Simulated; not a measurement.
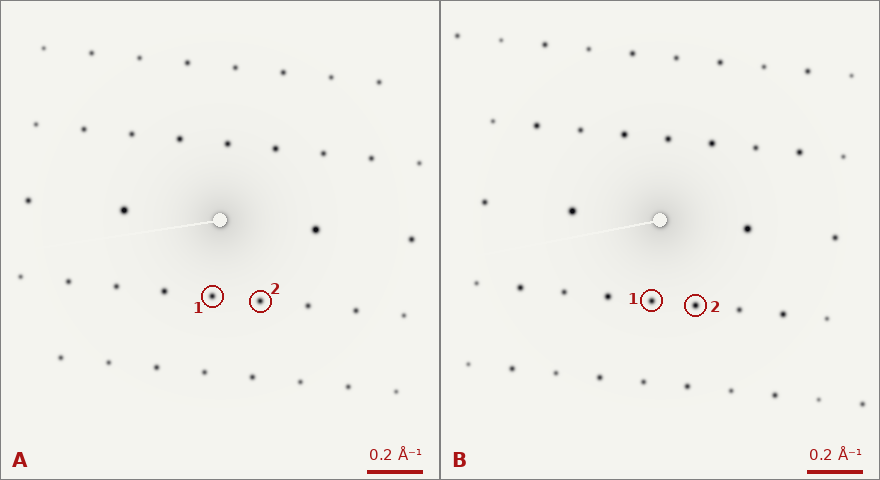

Kinematic electron diffraction patterns (120 kV, B = 0.5 Å², same scale) along [100] of the run's own cell, for the start and the end of one relaxation of TlB with DFT PBE, scalar-relativistic, plane waves, PAW. k mesh 12×12×8. The start is a generated model structure, and the relaxation ends in the nearest stationary point of its symmetry, not necessarily the ground state. Spot 1 is 0 -1 0 and spot 2 is 0 -1 -1 in both.

Start structure:

```
CELL_PARAMETERS angstrom
3.83513 0.00000 0.00000
-1.91756 3.32132 0.00000
0.00000 0.00000 6.14183
ATOMIC_POSITIONS crystal
Tl 0.33333 0.66667 0.00000
Tl 0.66667 0.33333 0.50000
B 0.33333 0.66667 0.38210
B 0.66667 0.33333 0.88210
```

Question: Which pattern belongs to the start structure, and which to the relaxed one?

Answer: B is the start: its cell gives d(1) = 3.321 Å, d(2) = 2.922 Å and an angle of 28.4°. A is the relaxed structure, with d(1) = 3.532 Å (+6.4 %), d(2) = 2.990 Å (+2.3 %) and 32.2°.

Question: Name reflections whose intensity changes strongly on relaxation.

Answer: 0 1 3 goes from 36 to 16 % of the strongest spot.

Question: What did the relaxation do to the structure and the energy?

Answer: The volume changed by +3.4 % to 20.22 Å³ an atom; with the mean shift removed, the atoms moved by up to 0.33 Å relative to the cell; the space group went from P6_3mc (No. 186) to P6_3/mmc (No. 194); the free energy fell by 77 meV an atom. Relaxed cell: a = 4.079 Å, b = 4.079 Å, c = 5.615 Å, α = 90.00°, β = 90.00°, γ = 120.00°.

Timing: the PBE cell relaxation behind this (4 atoms in its input) took 2.7 min on one thread of Intel Xeon Platinum 8259CL (Skylake/Cascade Lake), with a peak memory of 0.53 GiB. The command was `dft run input.yaml --threads 1 --pin off --max-ram 2560MiB --backend cpu --events-out ev --progress --plain --runs-dir out`. The host was shared, and the program was a development build.
